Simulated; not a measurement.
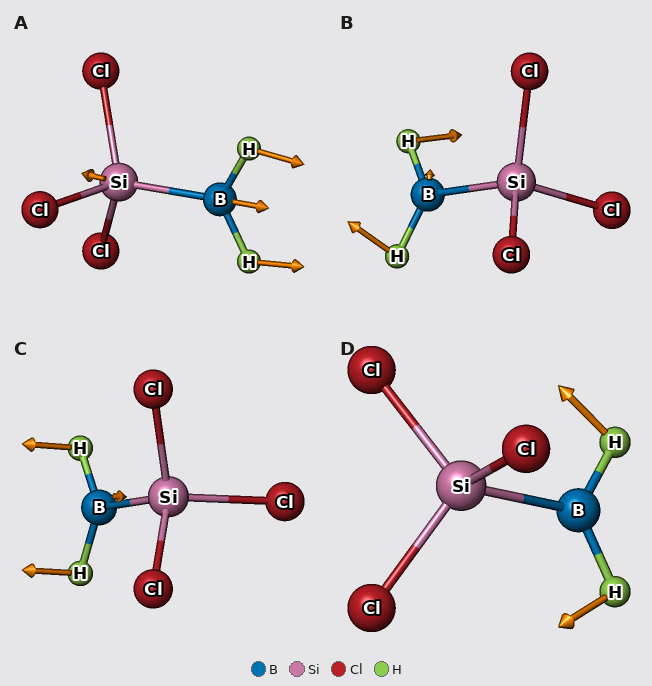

4 normal modes of one molecule or complex, as arrows. Harmonic vibrations computed with RKS PBE0-D4/def2-TZVP at a stationary point of the same level.

Match the panels to the wavenumbers 87 cm⁻¹, 697 cm⁻¹, 902 cm⁻¹, 1155 cm⁻¹.

A: 697 cm⁻¹, B–Si stretching
B: 87 cm⁻¹
C: 902 cm⁻¹, a torsion or out-of-plane motion in which bond lengths and bond angles hardly change
D: 1155 cm⁻¹, angle bending

Run time: a run of the PBE0-D4/def2-TZVP vibrational analysis behind this (7 atoms in its input) took 64 s of wall time on 4 threads of Intel Xeon Platinum 8581C. The host was shared, and the program was a development build.
